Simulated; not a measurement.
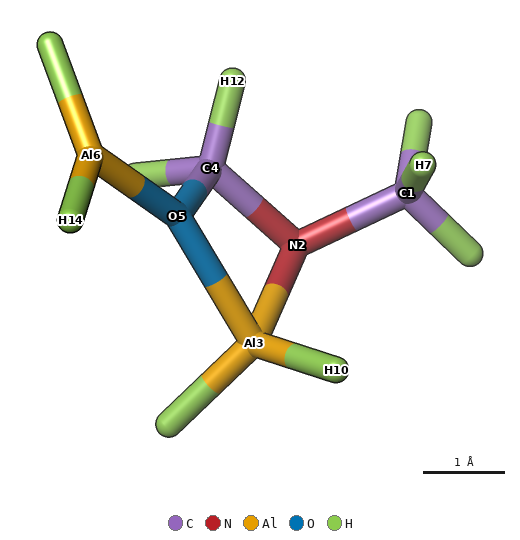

**Figure 1.** The starting structure (stick view, seen at a tilt; atoms are numbered from 1 in the order of the input). Sticks mark near contacts.

# C2H9Al2NO: molecular dynamics (part 1 of 3)

System: C2H9Al2NO.
Method: RKS BLYP/STO-3G.

It belongs to a series of runs on one base structure; here: dynamics from the start. Figures and captions count atoms from 1; the log counts them from 0 in places.

## What the program printed
```
Engine: dft, aarch64-unknown-linux-gnu
Functional definition: BLYP
  parameter beta = 0.0042
  parameter a = 0.04918
  parameter b = 0.132
  parameter c = 0.2533
  parameter d = 0.349
  exchange = b88_x(beta = beta)
  correlation = lyp_c(a = a, b = b, c = c, d = d)
these checks for a lower state are left out or cut short: stability, starts, cluster_reference, orbital_swaps, neighbouring_geometries, increment
672 factors; integrals over basis functions are off by at most 1.1e-5 eV
mean field evaluation 1: about -18711.7397 eV, gradient 4.0e1 eV
mean field evaluation 2: about -18656.4424 eV, gradient 1.0e2 eV
mean field evaluation 4: about -18716.3274 eV, gradient 1.0e1 eV
mean field evaluation 8: about -18716.7535 eV, gradient 5.5e-2 eV
mean field evaluation 16: about -18716.6023 eV, gradient 2.2e-5 eV
mean field -18716.60226452 eV, -687.8224466525 hartree, gradient 5.6e-6 eV, S^2 0.000000; 0 other end points of the search recorded, 0 dependent functions left out
the calculation of the forces begins
reference -18716.60257521 eV, -687.8224580702 hartree; 31, 31 occupied and 16, 16 virtual orbitals, 672 factors
md step     0: t =     0.00 fs  T =  1000.0 K  F+E_penalty+E_count = -18716.60226452 eV  E_kin = 1.680380 eV  conserved = -18714.92188453 eV  (16 SCF iters)
these checks for a lower state are left out or cut short: stability, starts, cluster_reference, orbital_swaps, neighbouring_geometries, increment
672 factors; integrals over basis functions are off by at most 1.2e-5 eV
mean field -18716.52806235 eV, -687.8197197730 hartree, gradient 2.8e-6 eV, S^2 0.000000; 0 other end points of the search recorded, 0 dependent functions left out
the calculation of the forces begins
reference -18716.52837339 eV, -687.8197312034 hartree; 31, 31 occupied and 16, 16 virtual orbitals, 672 factors
md step     1: t =     0.50 fs  T =   957.6 K  F+E_penalty+E_count = -18716.52806235 eV  E_kin = 1.609124 eV  conserved = -18714.91894938 eV  (20 SCF iters)
[... from here on the SCF iterations and repeated set-up lines of each step are left out, up to the last step ...]
md step     2: t =     1.00 fs  T =   846.4 K  F+E_penalty+E_count = -18716.33699786 eV  E_kin = 1.422200 eV  conserved = -18714.91491256 eV  (20 SCF iters)
md step     3: t =     1.50 fs  T =   700.6 K  F+E_penalty+E_count = -18716.08793168 eV  E_kin = 1.177338 eV  conserved = -18714.91104837 eV  (20 SCF iters)
md step     4: t =     2.00 fs  T =   555.1 K  F+E_penalty+E_count = -18715.83963921 eV  E_kin = 0.932771 eV  conserved = -18714.90798657 eV  (20 SCF iters)
md step     5: t =     2.50 fs  T =   438.0 K  F+E_penalty+E_count = -18715.63987026 eV  E_kin = 0.736012 eV  conserved = -18714.90596040 eV  (20 SCF iters)
md step     6: t =     3.00 fs  T =   368.4 K  F+E_penalty+E_count = -18715.52071268 eV  E_kin = 0.619053 eV  conserved = -18714.90503603 eV  (20 SCF iters)
md step     7: t =     3.50 fs  T =   355.1 K  F+E_penalty+E_count = -18715.49694602 eV  E_kin = 0.596719 eV  conserved = -18714.90523410 eV  (20 SCF iters)
md step     8: t =     4.00 fs  T =   396.4 K  F+E_penalty+E_count = -18715.56546580 eV  E_kin = 0.666117 eV  conserved = -18714.90657018 eV  (20 SCF iters)
md step     9: t =     4.50 fs  T =   479.9 K  F+E_penalty+E_count = -18715.70512337 eV  E_kin = 0.806463 eV  conserved = -18714.90903351 eV  (21 SCF iters)
md step    10: t =     5.00 fs  T =   583.0 K  F+E_penalty+E_count = -18715.87732592 eV  E_kin = 0.979622 eV  conserved = -18714.91249735 eV  (20 SCF iters)
md step    11: t =     5.50 fs  T =   674.2 K  F+E_penalty+E_count = -18716.02886081 eV  E_kin = 1.132936 eV  conserved = -18714.91652421 eV  (20 SCF iters)
md step    12: t =     6.00 fs  T =   718.5 K  F+E_penalty+E_count = -18716.09991216 eV  E_kin = 1.207380 eV  conserved = -18714.92008293 eV  (20 SCF iters)
md step    13: t =     6.50 fs  T =   687.3 K  F+E_penalty+E_count = -18716.04121165 eV  E_kin = 1.154871 eV  conserved = -18714.92137823 eV  (20 SCF iters)
md step    14: t =     7.00 fs  T =   574.5 K  F+E_penalty+E_count = -18715.84163296 eV  E_kin = 0.965442 eV  conserved = -18714.91841463 eV  (20 SCF iters)
md step    15: t =     7.50 fs  T =   412.6 K  F+E_penalty+E_count = -18715.55598613 eV  E_kin = 0.693375 eV  conserved = -18714.91093079 eV  (20 SCF iters)
md step    16: t =     8.00 fs  T =   270.4 K  F+E_penalty+E_count = -18715.30409943 eV  E_kin = 0.454458 eV  conserved = -18714.90262140 eV  (21 SCF iters)
md step    17: t =     8.50 fs  T =   220.2 K  F+E_penalty+E_count = -18715.21295802 eV  E_kin = 0.370036 eV  conserved = -18714.89965146 eV  (21 SCF iters)
md step    18: t =     9.00 fs  T =   288.2 K  F+E_penalty+E_count = -18715.32773876 eV  E_kin = 0.484329 eV  conserved = -18714.90448588 eV  (21 SCF iters)
md step    19: t =     9.50 fs  T =   435.2 K  F+E_penalty+E_count = -18715.57647673 eV  E_kin = 0.731337 eV  conserved = -18714.91298117 eV  (20 SCF iters)
md step    20: t =    10.00 fs  T =   586.8 K  F+E_penalty+E_count = -18715.82723283 eV  E_kin = 0.986022 eV  conserved = -18714.91926084 eV  (20 SCF iters)
md step    21: t =    10.50 fs  T =   681.1 K  F+E_penalty+E_count = -18715.97399067 eV  E_kin = 1.144481 eV  conserved = -18714.92084154 eV  (20 SCF iters)
md step    22: t =    11.00 fs  T =   693.9 K  F+E_penalty+E_count = -18715.97848263 eV  E_kin = 1.166075 eV  conserved = -18714.91868040 eV  (20 SCF iters)
md step    23: t =    11.50 fs  T =   635.4 K  F+E_penalty+E_count = -18715.86129719 eV  E_kin = 1.067656 eV  conserved = -18714.91484835 eV  (20 SCF iters)
md step    24: t =    12.00 fs  T =   533.7 K  F+E_penalty+E_count = -18715.67301852 eV  E_kin = 0.896879 eV  conserved = -18714.91096572 eV  (20 SCF iters)
md step    25: t =    12.50 fs  T =   421.3 K  F+E_penalty+E_count = -18715.46932979 eV  E_kin = 0.707910 eV  conserved = -18714.90785219 eV  (21 SCF iters)
md step    26: t =    13.00 fs  T =   325.7 K  F+E_penalty+E_count = -18715.29710206 eV  E_kin = 0.547313 eV  conserved = -18714.90574789 eV  (21 SCF iters)
md step    27: t =    13.50 fs  T =   266.9 K  F+E_penalty+E_count = -18715.18924355 eV  E_kin = 0.448544 eV  conserved = -18714.90462233 eV  (21 SCF iters)
md step    28: t =    14.00 fs  T =   256.5 K  F+E_penalty+E_count = -18715.16405322 eV  E_kin = 0.430996 eV  conserved = -18714.90439259 eV  (21 SCF iters)
md step    29: t =    14.50 fs  T =   297.7 K  F+E_penalty+E_count = -18715.22579003 eV  E_kin = 0.500327 eV  conserved = -18714.90503473 eV  (21 SCF iters)
md step    30: t =    15.00 fs  T =   385.7 K  F+E_penalty+E_count = -18715.36466159 eV  E_kin = 0.648184 eV  conserved = -18714.90662152 eV  (21 SCF iters)
md step    31: t =    15.50 fs  T =   506.3 K  F+E_penalty+E_count = -18715.55571736 eV  E_kin = 0.850805 eV  conserved = -18714.90926368 eV  (20 SCF iters)
md step    32: t =    16.00 fs  T =   635.3 K  F+E_penalty+E_count = -18715.75759421 eV  E_kin = 1.067525 eV  conserved = -18714.91292626 eV  (20 SCF iters)
md step    33: t =    16.50 fs  T =   739.3 K  F+E_penalty+E_count = -18715.91409965 eV  E_kin = 1.242310 eV  conserved = -18714.91706341 eV  (20 SCF iters)
md step    34: t =    17.00 fs  T =   782.0 K  F+E_penalty+E_count = -18715.96417124 eV  E_kin = 1.314001 eV  conserved = -18714.92016627 eV  (20 SCF iters)
md step    35: t =    17.50 fs  T =   738.5 K  F+E_penalty+E_count = -18715.86631454 eV  E_kin = 1.241035 eV  conserved = -18714.91976060 eV  (20 SCF iters)
md step    36: t =    18.00 fs  T =   617.5 K  F+E_penalty+E_count = -18715.63545786 eV  E_kin = 1.037593 eV  conserved = -18714.91397114 eV  (20 SCF iters)
md step    37: t =    18.50 fs  T =   473.6 K  F+E_penalty+E_count = -18715.36706682 eV  E_kin = 0.795801 eV  conserved = -18714.90467106 eV  (20 SCF iters)
md step    38: t =    19.00 fs  T =   389.0 K  F+E_penalty+E_count = -18715.20480274 eV  E_kin = 0.653662 eV  conserved = -18714.89821298 eV  (21 SCF iters)
md step    39: t =    19.50 fs  T =   420.8 K  F+E_penalty+E_count = -18715.24694975 eV  E_kin = 0.707098 eV  conserved = -18714.89976273 eV  (20 SCF iters)
md step    40: t =    20.00 fs  T =   558.9 K  F+E_penalty+E_count = -18715.47143256 eV  E_kin = 0.939161 eV  conserved = -18714.90763607 eV  (20 SCF iters)
md step    41: t =    20.50 fs  T =   735.8 K  F+E_penalty+E_count = -18715.75673691 eV  E_kin = 1.236403 eV  conserved = -18714.91578726 eV  (20 SCF iters)
md step    42: t =    21.00 fs  T =   873.8 K  F+E_penalty+E_count = -18715.96850648 eV  E_kin = 1.468392 eV  conserved = -18714.91980396 eV  (20 SCF iters)
md step    43: t =    21.50 fs  T =   925.5 K  F+E_penalty+E_count = -18716.02866644 eV  E_kin = 1.555206 eV  conserved = -18714.91914481 eV  (20 SCF iters)
md step    44: t =    22.00 fs  T =   883.8 K  F+E_penalty+E_count = -18715.93002733 eV  E_kin = 1.485061 eV  conserved = -18714.91557639 eV  (20 SCF iters)
md step    45: t =    22.50 fs  T =   771.0 K  F+E_penalty+E_count = -18715.71418940 eV  E_kin = 1.295493 eV  conserved = -18714.91106234 eV  (20 SCF iters)
md step    46: t =    23.00 fs  T =   622.5 K  F+E_penalty+E_count = -18715.44282303 eV  E_kin = 1.045960 eV  conserved = -18714.90683254 eV  (20 SCF iters)
md step    47: t =    23.50 fs  T =   474.7 K  F+E_penalty+E_count = -18715.17771228 eV  E_kin = 0.797707 eV  conserved = -18714.90343702 eV  (20 SCF iters)
md step    48: t =    24.00 fs  T =   358.8 K  F+E_penalty+E_count = -18714.97056485 eV  E_kin = 0.602980 eV  conserved = -18714.90106541 eV  (20 SCF iters)
md step    49: t =    24.50 fs  T =   297.6 K  F+E_penalty+E_count = -18714.85859664 eV  E_kin = 0.500136 eV  conserved = -18714.89978678 eV  (21 SCF iters)
md step    50: t =    25.00 fs  T =   304.2 K  F+E_penalty+E_count = -18714.86240687 eV  E_kin = 0.511226 eV  conserved = -18714.89967200 eV  (20 SCF iters)
md step    51: t =    25.50 fs  T =   380.9 K  F+E_penalty+E_count = -18714.98424642 eV  E_kin = 0.640019 eV  conserved = -18714.90083516 eV  (20 SCF iters)
md step    52: t =    26.00 fs  T =   517.6 K  F+E_penalty+E_count = -18715.20601101 eV  E_kin = 0.869723 eV  conserved = -18714.90341436 eV  (20 SCF iters)
md step    53: t =    26.50 fs  T =   690.8 K  F+E_penalty+E_count = -18715.48737886 eV  E_kin = 1.160889 eV  conserved = -18714.90744624 eV  (20 SCF iters)
md step    54: t =    27.00 fs  T =   863.9 K  F+E_penalty+E_count = -18715.76619114 eV  E_kin = 1.451727 eV  conserved = -18714.91257244 eV  (20 SCF iters)
md step    55: t =    27.50 fs  T =   991.2 K  F+E_penalty+E_count = -18715.96567633 eV  E_kin = 1.665669 eV  conserved = -18714.91756996 eV  (20 SCF iters)
md step    56: t =    28.00 fs  T =  1031.1 K  F+E_penalty+E_count = -18716.01515151 eV  E_kin = 1.732614 eV  conserved = -18714.92004912 eV  (20 SCF iters)
md step    57: t =    28.50 fs  T =   967.3 K  F+E_penalty+E_count = -18715.88685984 eV  E_kin = 1.625513 eV  conserved = -18714.91735501 eV  (20 SCF iters)
md step    58: t =    29.00 fs  T =   830.3 K  F+E_penalty+E_count = -18715.63286003 eV  E_kin = 1.395177 eV  conserved = -18714.90943087 eV  (20 SCF iters)
md step    59: t =    29.50 fs  T =   692.9 K  F+E_penalty+E_count = -18715.38064422 eV  E_kin = 1.164339 eV  conserved = -18714.90088485 eV  (20 SCF iters)
md step    60: t =    30.00 fs  T =   631.8 K  F+E_penalty+E_count = -18715.26354799 eV  E_kin = 1.061726 eV  conserved = -18714.89733869 eV  (20 SCF iters)
md step    61: t =    30.50 fs  T =   681.1 K  F+E_penalty+E_count = -18715.33836229 eV  E_kin = 1.144558 eV  conserved = -18714.90005216 eV  (20 SCF iters)
md step    62: t =    31.00 fs  T =   818.4 K  F+E_penalty+E_count = -18715.56330472 eV  E_kin = 1.375229 eV  conserved = -18714.90641687 eV  (20 SCF iters)
md step    63: t =    31.50 fs  T =   984.8 K  F+E_penalty+E_count = -18715.83514949 eV  E_kin = 1.654829 eV  conserved = -18714.91281002 eV  (20 SCF iters)
md step    64: t =    32.00 fs  T =  1117.1 K  F+E_penalty+E_count = -18716.04531289 eV  E_kin = 1.877128 eV  conserved = -18714.91643056 eV  (20 SCF iters)
md step    65: t =    32.50 fs  T =  1173.7 K  F+E_penalty+E_count = -18716.12433526 eV  E_kin = 1.972199 eV  conserved = -18714.91653849 eV  (20 SCF iters)
md step    66: t =    33.00 fs  T =  1143.8 K  F+E_penalty+E_count = -18716.05648372 eV  E_kin = 1.922095 eV  conserved = -18714.91406177 eV  (20 SCF iters)
md step    67: t =    33.50 fs  T =  1042.3 K  F+E_penalty+E_count = -18715.86866886 eV  E_kin = 1.751521 eV  conserved = -18714.91034719 eV  (20 SCF iters)
md step    68: t =    34.00 fs  T =   898.1 K  F+E_penalty+E_count = -18715.61086842 eV  E_kin = 1.509093 eV  conserved = -18714.90644868 eV  (20 SCF iters)
md step    69: t =    34.50 fs  T =   744.2 K  F+E_penalty+E_count = -18715.33939798 eV  E_kin = 1.250582 eV  conserved = -18714.90302156 eV  (20 SCF iters)
md step    70: t =    35.00 fs  T =   611.4 K  F+E_penalty+E_count = -18715.10570344 eV  E_kin = 1.027428 eV  conserved = -18714.90043281 eV  (20 SCF iters)
md step    71: t =    35.50 fs  T =   523.6 K  F+E_penalty+E_count = -18714.94962392 eV  E_kin = 0.879791 eV  conserved = -18714.89888406 eV  (20 SCF iters)
md step    72: t =    36.00 fs  T =   495.4 K  F+E_penalty+E_count = -18714.89538846 eV  E_kin = 0.832412 eV  conserved = -18714.89852760 eV  (20 SCF iters)
md step    73: t =    36.50 fs  T =   530.7 K  F+E_penalty+E_count = -18714.94878256 eV  E_kin = 0.891713 eV  conserved = -18714.89951300 eV  (20 SCF iters)
md step    74: t =    37.00 fs  T =   620.9 K  F+E_penalty+E_count = -18715.09477996 eV  E_kin = 1.043356 eV  conserved = -18714.90195273 eV  (20 SCF iters)
md step    75: t =    37.50 fs  T =   744.5 K  F+E_penalty+E_count = -18715.29632046 eV  E_kin = 1.250980 eV  conserved = -18714.90574208 eV  (20 SCF iters)
md step    76: t =    38.00 fs  T =   868.3 K  F+E_penalty+E_count = -18715.49702852 eV  E_kin = 1.459002 eV  conserved = -18714.91023678 eV  (20 SCF iters)
md step    77: t =    38.50 fs  T =   954.6 K  F+E_penalty+E_count = -18715.63249793 eV  E_kin = 1.604014 eV  conserved = -18714.91399632 eV  (20 SCF iters)
md step    78: t =    39.00 fs  T =   974.3 K  F+E_penalty+E_count = -18715.65293209 eV  E_kin = 1.637112 eV  conserved = -18714.91521685 eV  (20 SCF iters)
md step    79: t =    39.50 fs  T =   921.6 K  F+E_penalty+E_count = -18715.54916355 eV  E_kin = 1.548722 eV  conserved = -18714.91328198 eV  (20 SCF iters)
md step    80: t =    40.00 fs  T =   818.5 K  F+E_penalty+E_count = -18715.35998888 eV  E_kin = 1.375424 eV  conserved = -18714.90966015 eV  (20 SCF iters)
md step    81: t =    40.50 fs  T =   702.8 K  F+E_penalty+E_count = -18715.15075687 eV  E_kin = 1.180957 eV  conserved = -18714.90570179 eV  (20 SCF iters)
md step    82: t =    41.00 fs  T =   616.8 K  F+E_penalty+E_count = -18714.99223414 eV  E_kin = 1.036463 eV  conserved = -18714.90128615 eV  (20 SCF iters)
md step    83: t =    41.50 fs  T =   601.5 K  F+E_penalty+E_count = -18714.95455115 eV  E_kin = 1.010759 eV  conserved = -18714.89851575 eV  (20 SCF iters)
md step    84: t =    42.00 fs  T =   676.5 K  F+E_penalty+E_count = -18715.07349308 eV  E_kin = 1.136833 eV  conserved = -18714.90141308 eV  (20 SCF iters)
md step    85: t =    42.50 fs  T =   813.0 K  F+E_penalty+E_count = -18715.29844829 eV  E_kin = 1.366214 eV  conserved = -18714.90899003 eV  (20 SCF iters)
md step    86: t =    43.00 fs  T =   942.3 K  F+E_penalty+E_count = -18715.50785009 eV  E_kin = 1.583446 eV  conserved = -18714.91544020 eV  (20 SCF iters)
md step    87: t =    43.50 fs  T =  1000.2 K  F+E_penalty+E_count = -18715.59097817 eV  E_kin = 1.680797 eV  conserved = -18714.91693655 eV  (20 SCF iters)
md step    88: t =    44.00 fs  T =   961.8 K  F+E_penalty+E_count = -18715.50766208 eV  E_kin = 1.616255 eV  conserved = -18714.91385537 eV  (20 SCF iters)
md step    89: t =    44.50 fs  T =   843.3 K  F+E_penalty+E_count = -18715.28881356 eV  E_kin = 1.417052 eV  conserved = -18714.90855179 eV  (20 SCF iters)
md step    90: t =    45.00 fs  T =   684.5 K  F+E_penalty+E_count = -18715.00433909 eV  E_kin = 1.150148 eV  conserved = -18714.90322071 eV  (20 SCF iters)
md step    91: t =    45.50 fs  T =   529.5 K  F+E_penalty+E_count = -18714.72991056 eV  E_kin = 0.889800 eV  conserved = -18714.89914118 eV  (20 SCF iters)
md step    92: t =    46.00 fs  T =   414.4 K  F+E_penalty+E_count = -18714.52589863 eV  E_kin = 0.696310 eV  conserved = -18714.89675879 eV  (20 SCF iters)
md step    93: t =    46.50 fs  T =   361.2 K  F+E_penalty+E_count = -18714.42868852 eV  E_kin = 0.606899 eV  conserved = -18714.89604079 eV  (20 SCF iters)
md step    94: t =    47.00 fs  T =   377.5 K  F+E_penalty+E_count = -18714.44975293 eV  E_kin = 0.634382 eV  conserved = -18714.89678284 eV  (20 SCF iters)
md step    95: t =    47.50 fs  T =   457.7 K  F+E_penalty+E_count = -18714.57799025 eV  E_kin = 0.769177 eV  conserved = -18714.89876989 eV  (20 SCF iters)
md step    96: t =    48.00 fs  T =   584.6 K  F+E_penalty+E_count = -18714.78296312 eV  E_kin = 0.982298 eV  conserved = -18714.90174176 eV  (20 SCF iters)
md step    97: t =    48.50 fs  T =   731.8 K  F+E_penalty+E_count = -18715.01945999 eV  E_kin = 1.229769 eV  conserved = -18714.90520461 eV  (20 SCF iters)
md step    98: t =    49.00 fs  T =   869.4 K  F+E_penalty+E_count = -18715.23595811 eV  E_kin = 1.460990 eV  conserved = -18714.90826881 eV  (20 SCF iters)
md step    99: t =    49.50 fs  T =   971.5 K  F+E_penalty+E_count = -18715.38869606 eV  E_kin = 1.632481 eV  conserved = -18714.90995881 eV  (20 SCF iters)
md step   100: t =    50.00 fs  T =  1024.4 K  F+E_penalty+E_count = -18715.45592765 eV  E_kin = 1.721376 eV  conserved = -18714.91023877 eV  (20 SCF iters)
md step   101: t =    50.50 fs  T =  1026.6 K  F+E_penalty+E_count = -18715.43781134 eV  E_kin = 1.725136 eV  conserved = -18714.91057026 eV  (20 SCF iters)
md step   102: t =    51.00 fs  T =   978.4 K  F+E_penalty+E_count = -18715.33666428 eV  E_kin = 1.644142 eV  conserved = -18714.91178495 eV  (20 SCF iters)
md step   103: t =    51.50 fs  T =   878.2 K  F+E_penalty+E_count = -18715.14811027 eV  E_kin = 1.475793 eV  conserved = -18714.91114228 eV  (19 SCF iters)
md step   104: t =    52.00 fs  T =   744.5 K  F+E_penalty+E_count = -18714.89969932 eV  E_kin = 1.250995 eV  conserved = -18714.90459115 eV  (20 SCF iters)
md step   105: t =    52.50 fs  T =   641.3 K  F+E_penalty+E_count = -18714.70126559 eV  E_kin = 1.077634 eV  conserved = -18714.89423635 eV  (20 SCF iters)
md step   106: t =    53.00 fs  T =   654.7 K  F+E_penalty+E_count = -18714.70579981 eV  E_kin = 1.100086 eV  conserved = -18714.89034447 eV  (20 SCF iters)
md step   107: t =    53.50 fs  T =   813.2 K  F+E_penalty+E_count = -18714.96445004 eV  E_kin = 1.366403 eV  conserved = -18714.89882239 eV  (20 SCF iters)
md step   108: t =    54.00 fs  T =  1045.1 K  F+E_penalty+E_count = -18715.34654078 eV  E_kin = 1.756201 eV  conserved = -18714.91157153 eV  (20 SCF iters)
md step   109: t =    54.50 fs  T =  1235.6 K  F+E_penalty+E_count = -18715.64839979 eV  E_kin = 2.076235 eV  conserved = -18714.91800879 eV  (20 SCF iters)
md step   110: t =    55.00 fs  T =  1310.9 K  F+E_penalty+E_count = -18715.74677688 eV  E_kin = 2.202766 eV  conserved = -18714.91632285 eV  (20 SCF iters)
md step   111: t =    55.50 fs  T =  1265.4 K  F+E_penalty+E_count = -18715.63892155 eV  E_kin = 2.126415 eV  conserved = -18714.91038940 eV  (20 SCF iters)
md step   112: t =    56.00 fs  T =  1137.5 K  F+E_penalty+E_count = -18715.39467836 eV  E_kin = 1.911420 eV  conserved = -18714.90397716 eV  (20 SCF iters)
md step   113: t =    56.50 fs  T =   977.2 K  F+E_penalty+E_count = -18715.10078400 eV  E_kin = 1.642044 eV  conserved = -18714.89893823 eV  (20 SCF iters)
md step   114: t =    57.00 fs  T =   827.6 K  F+E_penalty+E_count = -18714.82977434 eV  E_kin = 1.390650 eV  conserved = -18714.89571944 eV  (20 SCF iters)
md step   115: t =    57.50 fs  T =   718.0 K  F+E_penalty+E_count = -18714.62997328 eV  E_kin = 1.206494 eV  conserved = -18714.89416229 eV  (20 SCF iters)
md step   116: t =    58.00 fs  T =   663.7 K  F+E_penalty+E_count = -18714.52581975 eV  E_kin = 1.115345 eV  conserved = -18714.89395069 eV  (20 SCF iters)
md step   117: t =    58.50 fs  T =   668.3 K  F+E_penalty+E_count = -18714.52171443 eV  E_kin = 1.123064 eV  conserved = -18714.89472903 eV  (20 SCF iters)
md step   118: t =    59.00 fs  T =   726.4 K  F+E_penalty+E_count = -18714.60719650 eV  E_kin = 1.220665 eV  conserved = -18714.89607585 eV  (20 SCF iters)
md step   119: t =    59.50 fs  T =   827.5 K  F+E_penalty+E_count = -18714.76333130 eV  E_kin = 1.390503 eV  conserved = -18714.89757791 eV  (20 SCF iters)
md step   120: t =    60.00 fs  T =   959.2 K  F+E_penalty+E_count = -18714.96873448 eV  E_kin = 1.611836 eV  conserved = -18714.89917370 eV  (20 SCF iters)
md step   121: t =    60.50 fs  T =  1107.5 K  F+E_penalty+E_count = -18715.20014097 eV  E_kin = 1.860960 eV  conserved = -18714.90149256 eV  (20 SCF iters)
md step   122: t =    61.00 fs  T =  1251.4 K  F+E_penalty+E_count = -18715.42356641 eV  E_kin = 2.102795 eV  conserved = -18714.90533468 eV  (20 SCF iters)
```

Cost: the BLYP/STO-3G dynamics run behind this (15 atoms in its input) took 8.8 min (wall time) on one thread of Arm Neoverse V2, with a peak memory of 0.09 GiB. Launch command: `dft run input.yaml --threads 1 --pin off --max-ram 2048MiB --backend cpu --events-out ev --progress --plain --runs-dir out`. The host was shared, and the program was a development build.
